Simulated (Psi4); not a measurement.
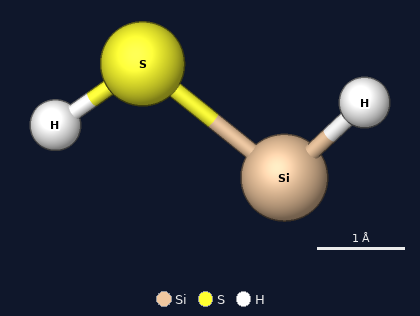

The input geometry (ball-and-stick view, seen at a tilt).

**Run report: SiH$_{2}$S, excited-state calculation**

- system: SiH$_{2}$S
- method: TDHF/6-31G*, RHF, sfX2C (Psi4 1.11)

The atoms were displaced at random from an optimised geometry.

**What the program printed**
```
Psi4 1.11 release

Relativistic analytic gradients are not implemented yet, re-routing to finite differences.

   => Loading Basis Set <=

    Name: 6-31G*
    Role: ORBITAL
    Keyword: BASIS

         ---------------------------------------------------------
                                   SCF
                              RHF Reference
                        1 Threads,   1525 MiB Core
         ---------------------------------------------------------

  ==> Geometry <==

    Molecular point group: c1
    Full point group: C1

    Geometry (in Bohr), charge = 0, multiplicity = 1:

       Center              X                  Y                   Z               Mass
    ------------   -----------------  -----------------  -----------------  -----------------
         SI          -0.279865716028    -2.084107805164     0.382337578898    27.976926534650
         S            0.241740263972     1.819365274836    -0.344655181102    31.972071174400
         H            1.849643973972    -2.212270925164     2.057814118898     1.007825032230
         H           -1.749581316028     2.349253924836    -1.737610101102     1.007825032230

  Running in c1 symmetry.

  Rotational constants: A =      4.72142  B =      0.23992  C =      0.22837 [cm^-1]
  Rotational constants: A = 141544.49456  B =   7192.75248  C =   6846.35099 [MHz]
  Nuclear repulsion =   73.626655827773462

  Charge       = 0
  Multiplicity = 1
  Electrons    = 32
  Nalpha       = 16
  Nbeta        = 16

  ==> Algorithm <==

  SCF Algorithm Type is DF.
  DIIS enabled.
  MOM disabled.
  Fractional occupation disabled.
  Guess Type is SAD.
  Energy threshold   = 1.00e-06
  Density threshold  = 1.00e-06
  Integral threshold = 1.00e-12

  ==> Primary Basis <==

  Basis Set: 6-31G*
    Blend: 6-31G*
    Number of shells: 20
    Number of basis functions: 42
    Number of Cartesian functions: 42
    Spherical Harmonics?: false
    Max angular momentum: 2

   => Loading Basis Set <=

    Name: (6-31G* AUX)
    Role: JKFIT
    Keyword: DF_BASIS_SCF

   => Loading Basis Set <=

    Name: (6-31G* AUX)
    Role: DECON
    Keyword: BASIS_RELATIVISTIC

  ==> Integral Setup <==

  DFHelper Memory: AOs need 0.005 GiB; user supplied 1.118 GiB.
  SCF_SUBTYPE=INCORE selected. In-core MEM_DF algorithm will be used.
  Using in-core AOs.

  ==> MemDFJK: Density-Fitted J/K Matrices <==

    J tasked:                   Yes
    K tasked:                   Yes
    wK tasked:                   No
    Memory [MiB]:              1144
    Algorithm:                 Core
    Schwarz Cutoff:           1E-12
    Mask sparsity (%):       0.4535
    Fitting Condition:        1E-10

   => Auxiliary Basis Set <=

  Basis Set: (6-31G* AUX)
    Blend: CC-PVDZ-JKFIT
    Number of shells: 90
    Number of basis functions: 310
    Number of Cartesian functions: 310
    Spherical Harmonics?: false
    Max angular momentum: 3

 OEINTS: Using relativistic (X2C) overlap, kinetic, and potential integrals.
         ------------------------------------------------------------
         Spin-Free X2C Integrals at the One-Electron Level (SFX2C-1e)
         ------------------------------------------------------------

  ==> X2C Options <==

    Computational Basis: 6-31G*
    X2C Basis: (6-31G* AUX)
    The X2C Hamiltonian will be computed in the X2C Basis

    Comparing only 42 out of 112 elements of H_Dirac

    The 1-norm of |H_X2C - H_Dirac| is: 79.228756915496

    WARNING: The X2C and Dirac Hamiltonians have substatially different eigenvalues!
             This is probably caused by the recontraction of the basis set.

  Minimum eigenvalue in the overlap matrix is 9.5620288198E-03.
  Reciprocal condition number of the overlap matrix is 1.8737610063E-03.
    Using symmetric orthogonalization.

  ==> Pre-Iterations <==

  SCF Guess: Superposition of Atomic Densities via on-the-fly atomic UHF (no occupation information).

   -------------------------
    Irrep   Nso     Nmo
   -------------------------
     A         42      42
   -------------------------
    Total      42      42
   -------------------------

  ==> Iterations <==

                           Total Energy        Delta E     RMS |[F,P]|

   @DF-RHF iter SAD:  -688.59290349626610   -6.88593e+02   0.00000e+00
   @DF-RHF iter   1:  -689.04936315582620   -4.56460e-01   3.93348e-03 DIIS/ADIIS
   @DF-RHF iter   2:  -689.07353834269929   -2.41752e-02   1.18084e-03 DIIS/ADIIS
   @DF-RHF iter   3:  -689.07573322471887   -2.19488e-03   3.93208e-04 DIIS/ADIIS
   @DF-RHF iter   4:  -689.07612647845497   -3.93254e-04   9.86647e-05 DIIS
   @DF-RHF iter   5:  -689.07616007145202   -3.35930e-05   3.55031e-05 DIIS
   @DF-RHF iter   6:  -689.07616537385798   -5.30241e-06   1.24759e-05 DIIS
   @DF-RHF iter   7:  -689.07616626017284   -8.86315e-07   3.00579e-06 DIIS
   @DF-RHF iter   8:  -689.07616630721805   -4.70452e-08   6.61554e-07 DIIS
  Energy and wave function converged.

  ==> Post-Iterations <==

    Orbital Energies [Eh]
    ---------------------

    Doubly Occupied:

       1A    -92.259137     2A    -68.983048     3A     -9.017216
       4A     -6.655784     5A     -6.653866     6A     -6.652834
       7A     -6.184368     8A     -4.262628     9A     -4.261734
      10A     -4.260454    11A     -0.989222    12A     -0.685848
      13A     -0.536249    14A     -0.472824    15A     -0.399527
      16A     -0.335178

    Virtual:

      17A      0.021891    18A      0.123228    19A      0.187234
      20A      0.213941    21A      0.296019    22A      0.377799
      23A      0.395966    24A      0.399770    25A      0.497679
      26A      0.531989    27A      0.559120    28A      0.650488
      29A      0.750488    30A      0.769740    31A      0.794420
      32A      0.868408    33A      0.896848    34A      0.972983
      35A      1.025804    36A      1.130734    37A      1.149902
      38A      1.353615    39A      1.394848    40A      1.541279
      41A      3.203780    42A      4.272227

    Final Occupation by Irrep:
              A
    DOCC [    16 ]
    NA   [    16 ]
    NB   [    16 ]

  @DF-RHF Final Energy:  -689.07616630721805

   => Energetics <=

    Nuclear Repulsion Energy =             73.6266558277734617
    One-Electron Energy =               -1100.1857531034552267
    Two-Electron Energy =                 337.4829309684637337
    Total Energy =                       -689.0761663072180454

Computation Completed

Properties will be evaluated at   0.000000,   0.000000,   0.000000 [a0]

Properties computed using the SCF density matrix

 Multipole Moments:

 ------------------------------------------------------------------------------------
     Multipole            Electronic (a.u.)      Nuclear  (a.u.)        Total (a.u.)
 ------------------------------------------------------------------------------------

 L = 1.  Multiply by 2.5417464519 to convert [e a0] to [Debye]
 Dipole X            :         -0.2098609            0.0497869           -0.1600741
 Dipole Y            :         -0.2652217            0.0693181           -0.1959036
 Dipole Z            :         -0.2012936            0.1584472           -0.0428464
 Magnitude           :                                                    0.2565886

 ------------------------------------------------------------------------------------

	total time  =          1 seconds =       0.02 minutes

******************************************************************************************
**********                               WARNING                                **********
**********       The names of excited state variables changed between 1.5       **********
**********     and 1.6. For a quick solution, remove the symmetry specifier     **********
**********   from the variable name. For full details, see 'Notes on Psivars'   **********
**********                        in the documentation.                         **********
******************************************************************************************

         ---------------------------------------------------------
                         TDSCF excitation energies
         ---------------------------------------------------------

  ==> Options <==

     Residual threshold  : 1.0000e-04
     Initial guess       : denominators
     Reference           : RHF
     Solver type         : RPA (Hamiltonian)

  ==> Requested Excitations <==

      6 singlet states with A symmetry

  ==> Seeking the lowest 6 singlet states with A symmetry

                        Generalized Hamiltonian Solver

  ==> Options <==

    Max number of iterations        = 60
    Eigenvector tolerance           = 1.0000e-04
    Max number of expansion vectors = 1200

  => Iterations <=
                              Max[D[value]]     Max[|R|]   # vectors
  HamiltonianSolver iter   1:   3.12542e-01  1.88726e-01     24
  HamiltonianSolver iter   2:   1.11461e-02  4.25503e-02     36
  HamiltonianSolver iter   3:   4.18220e-04  8.30962e-03     48
  HamiltonianSolver iter   4:   1.00060e-05  1.55881e-03     60
  HamiltonianSolver iter   5:   3.59216e-07  5.56582e-04     72
  HamiltonianSolver iter   6:   3.62675e-08  1.01653e-04     80
  HamiltonianSolver iter   7:   9.87272e-10  2.93992e-05     82      Converged

******************************************************************************************
**********                               WARNING                                **********
**********  Length-gauge rotatory strengths are **NOT** gauge-origin invariant  **********
******************************************************************************************

                                    Excitation Energy         Total Energy        Oscillator Strength             Rotatory Strength
     #   Sym: GS->ES (Trans)        au              eV              au          au (length)    au (velocity)    au (length)    au (velocity)
    ---- -------------------- --------------- --------------- --------------- --------------- --------------- --------------- ---------------
     1        A->A (1 A)       0.11535         3.13887        -688.96082       0.0356          0.0848          0.0066          0.0098
     2        A->A (1 A)       0.21898         5.95864        -688.85719       0.0106          0.0023         -0.0043         -0.0022
     3        A->A (1 A)       0.24211         6.58825        -688.83405       0.0018          0.0024         -0.0211         -0.0230
     4        A->A (1 A)       0.25311         6.88761        -688.82305       0.4582          0.4532          0.0250          0.0225
     5        A->A (1 A)       0.29596         8.05358        -688.78020       0.0136          0.0104         -0.0398         -0.0344
     6        A->A (1 A)       0.30372         8.26460        -688.77245       0.0243          0.0306          0.0260          0.0298

Contributing excitations and de-excitations
Only contributions with abs(coeff) > 1.00e-01 will be printed:

Excited State    1 (1 A):   0.11535 au   395.00 nm f = 0.0356
  Sums of squares: Xssq =  1.017366e+00; Yssq =  1.736583e-02; Xssq - Yssq =  1.000000e+00
     16a  ->  17a     0.995169 (99.036%)
     16a  ->  23a    -0.113970 ( 1.299%)
     16a  <-  17a    -0.107656 ( 1.159%)

Excited State    2 (1 A):   0.21898 au   208.07 nm f = 0.0106
  Sums of squares: Xssq =  1.004440e+00; Yssq =  4.440124e-03; Xssq - Yssq =  1.000000e+00
     15a  ->  17a     0.886201 (78.535%)
     16a  ->  18a    -0.421268 (17.747%)
     16a  ->  19a    -0.112487 ( 1.265%)

Excited State    3 (1 A):   0.24211 au   188.19 nm f = 0.0018
  Sums of squares: Xssq =  1.002422e+00; Yssq =  2.421693e-03; Xssq - Yssq =  1.000000e+00
     13a  ->  17a     0.192102 ( 3.690%)
     14a  ->  17a    -0.961568 (92.461%)
     14a  ->  23a     0.113905 ( 1.297%)

Excited State    4 (1 A):   0.25311 au   180.01 nm f = 0.4582
  Sums of squares: Xssq =  1.008622e+00; Yssq =  8.622220e-03; Xssq - Yssq =  1.000000e+00
     14a  ->  18a    -0.139182 ( 1.937%)
     15a  ->  17a    -0.404592 (16.369%)
     16a  ->  18a    -0.888851 (79.006%)

Excited State    5 (1 A):   0.29596 au   153.95 nm f = 0.0136
  Sums of squares: Xssq =  1.002109e+00; Yssq =  2.108925e-03; Xssq - Yssq =  1.000000e+00
     15a  ->  19a    -0.950206 (90.289%)
     15a  ->  20a     0.132809 ( 1.764%)
     16a  ->  19a     0.208139 ( 4.332%)

Excited State    6 (1 A):   0.30372 au   150.02 nm f = 0.0243
  Sums of squares: Xssq =  1.003532e+00; Yssq =  3.532092e-03; Xssq - Yssq =  1.000000e+00
     15a  ->  18a     0.952297 (90.687%)
     15a  ->  20a     0.172052 ( 2.960%)
     15a  ->  22a    -0.147519 ( 2.176%)
     16a  ->  19a    -0.111348 ( 1.240%)

******************************************************************************************
**********                               WARNING                                **********
**********       The names of excited state variables changed between 1.5       **********
**********     and 1.6. For a quick solution, remove the symmetry specifier     **********
**********   from the variable name. For full details, see 'Notes on Psivars'   **********
**********                        in the documentation.                         **********
******************************************************************************************

    Psi4 run time: 0:00:01.46
```

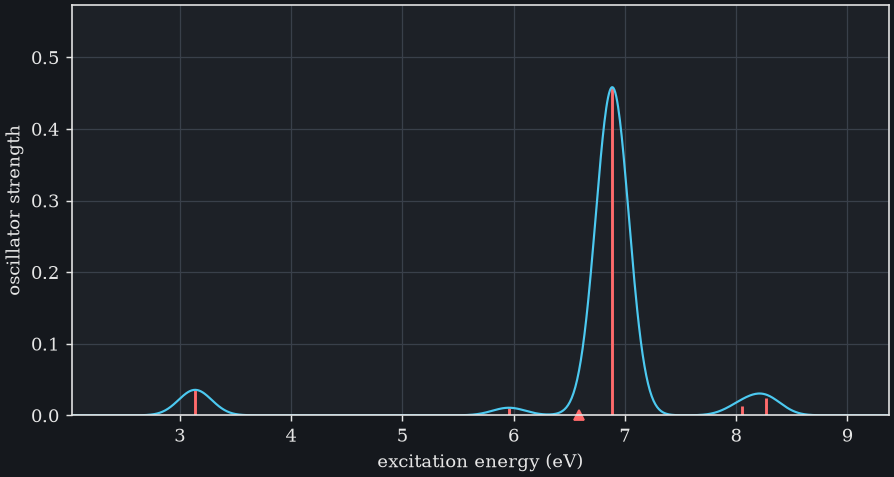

Computed excitations as sticks (degenerate states added up, dark ones marked on the axis), with a Gaussian envelope of 0.35 eV full width at half maximum, scaled to the tallest. Of the 6 states the lowest lies at 3.14 eV (f = 0.036); the strongest line is at 6.89 eV, or 180 nm (f = 0.458).

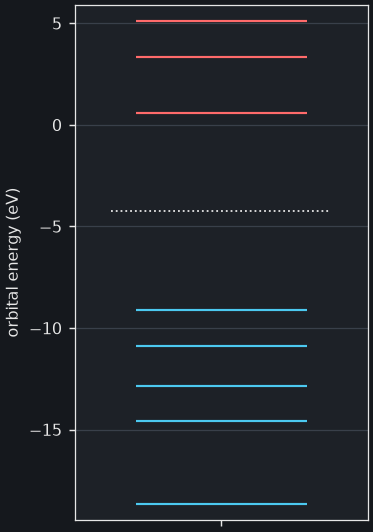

Orbital energies near the frontier; the dotted line parts filled from empty levels, and levels within 0.02 eV of each other stand side by side. Highest filled −9.12 eV, lowest empty 0.60 eV, 9.72 eV apart.

This output came from the following input.

**The input (h2ssi.inp)**
```
memory 1.6 GB

molecule m {
  Si    -0.19332465    -2.06125845     0.30289286
  S      0.32828133     1.84221463    -0.42409990
  H      1.93618504    -2.18942157     1.97836940
  H     -1.66304025     2.37210328    -1.81705482
  units au
  symmetry c1
}

set globals {
  basis        6-31G*
  reference    rhf
  scf_type     df
  tdscf_states 6
  tdscf_tda    false
  relativistic x2c
}

energy_value, wavefunction = energy("td-scf", return_wfn=True)
```

Launched with:
```bash
psi4 -n 1 h2ssi.inp h2ssi.out
```

**Key numbers**

```tsv
quantity	value
outcome	converged
total energy	−689.076166 hartree
basis functions	42
HOMO	−9.12 eV
LUMO	0.60 eV
dipole moment	0.65 D
lowest excitation	3.14 eV
hardware	1 thread of AMD EPYC (Zen 3), 24 GiB of memory available, shared host
wall time	2.7 s
peak memory	0.2 GiB
```
